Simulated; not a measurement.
Input

```
crystal:
  periodic: [false, false, false]
  atoms:
    - {symbol: B, position_ang: [-0.241414, 0.397046, -0.305325]}
    - {symbol: C, position_ang: [0.998886, 0.800616, 0.555515]}
    - {symbol: C, position_ang: [-0.855356, -1.038212, -0.374543]}
    - {symbol: H, position_ang: [-0.727635, -1.597732, 0.554813]}
    - {symbol: F, position_ang: [-0.821312, 1.353755, -1.038276]}
    - {symbol: H, position_ang: [1.697149, -0.025123, 0.708209]}
    - {symbol: H, position_ang: [1.533258, 1.663937, 0.154112]}
    - {symbol: H, position_ang: [0.637451, 1.084844, 1.553005]}
    - {symbol: H, position_ang: [-1.908676, -1.038823, -0.661519]}
    - {symbol: H, position_ang: [-0.312352, -1.600511, -1.146091]}
basis:
  gaussian: {orbitals: def2-TZVPP}
hamiltonian: {xc: pbe0, dispersion: d4}
output: {orbitals: {seedname: orbitals}}
```

Launched as:

```sh
dft run in.yaml --threads 4 --pin off --events-out ev --progress --plain --max-ram 9574MiB
```

The reactant side of a reaction path; geometry: PBE0-D4/def2-TZVP.

These are results of RKS PBE0-D4/def2-TZVPP, not measurements.

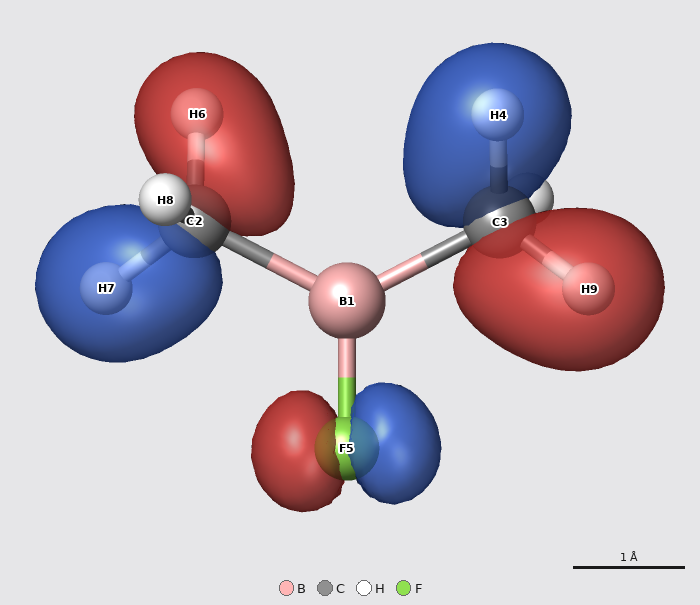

C$_{2}$H$_{6}$BF. The HOMO−1 at ±0.15 Å⁻³ᐟ² (blue and red are the two phases), seen across its widest extent.

### Where does this orbital lie, and at what energy?

Its weight (Hirshfeld) is mainly on C2 (about 20 %), C3 (about 20 %), F5 (about 10 %), H7 (about 10 %), H9 (about 10 %), H4 (about 10 %) and H6 (about 10 %). Its energy is −10.69 eV.

Run time: a run of the PBE0-D4/def2-TZVPP calculation behind this (10 atoms in its input) needed 1.5 s of wall time on 4 threads of Arm Neoverse V1. The host was shared, and the program was a development build.
